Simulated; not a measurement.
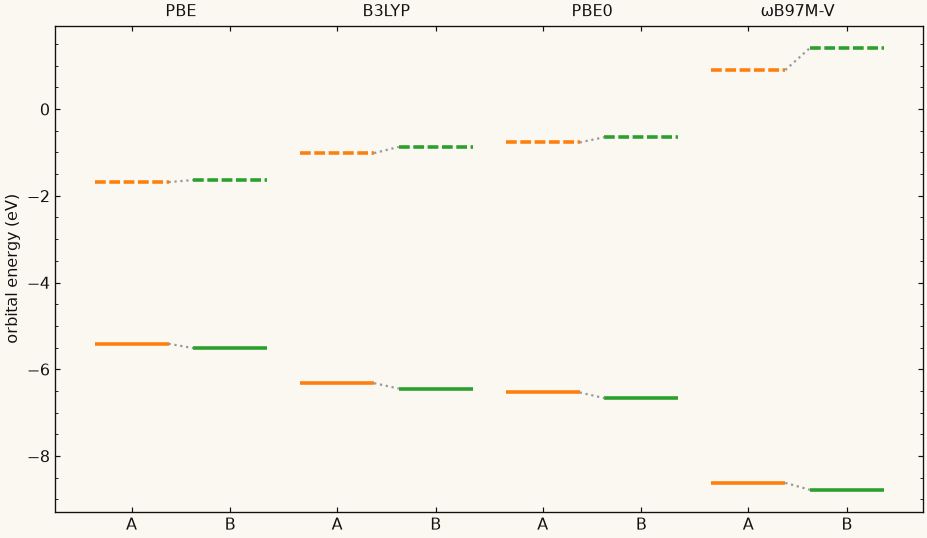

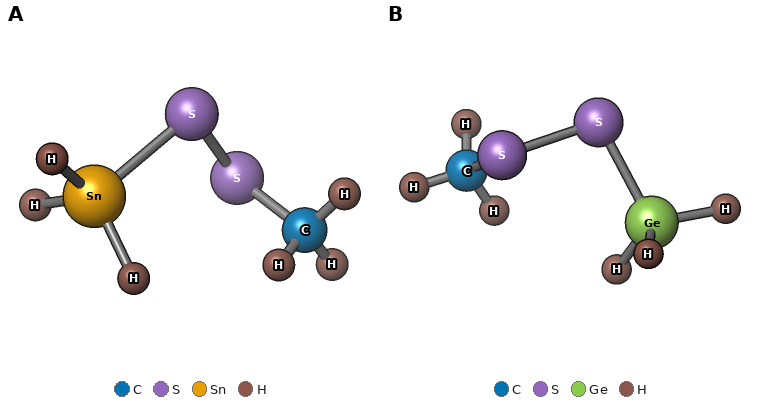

One change: A, CH₆S₂Sn (SMILES CS[S][SnH3]), becomes B, CH₆GeS₂ (SMILES CS[S][GeH3]). SnH₃ on S is replaced by GeH₃. HOMO (solid) and LUMO (dashed) computed in def2-TZVPP at PBE0-D4/def2-TZVP geometries, both minima by their frequencies, gas phase. Empty levels above zero depend strongly on the basis.

> What does the change do to HOMO and LUMO?

PBE: the HOMO falls by 0.10 eV, the LUMO rises by 0.05 eV, and the separation goes from 3.73 to 3.88 eV. B3LYP: the HOMO falls by 0.13 eV, the LUMO rises by 0.14 eV, and the separation goes from 5.31 to 5.58 eV. PBE0: the HOMO falls by 0.13 eV, the LUMO rises by 0.12 eV, and the separation goes from 5.77 to 6.02 eV. ωB97M-V: the HOMO falls by 0.16 eV, the LUMO rises by 0.51 eV, and the separation goes from 9.52 to 10.19 eV.

> Do the functionals agree on the effect?

They agree on the direction for both levels; the HOMO shift lies between −0.16 and −0.10 eV and the LUMO shift between 0.05 and 0.51 eV, while the separations themselves differ by up to 6.3 eV between functionals.

Caveats: core potentials past krypton; spin-orbit coupling is left out, and with Sn it can shift these values; one conformer of each flexible molecule.
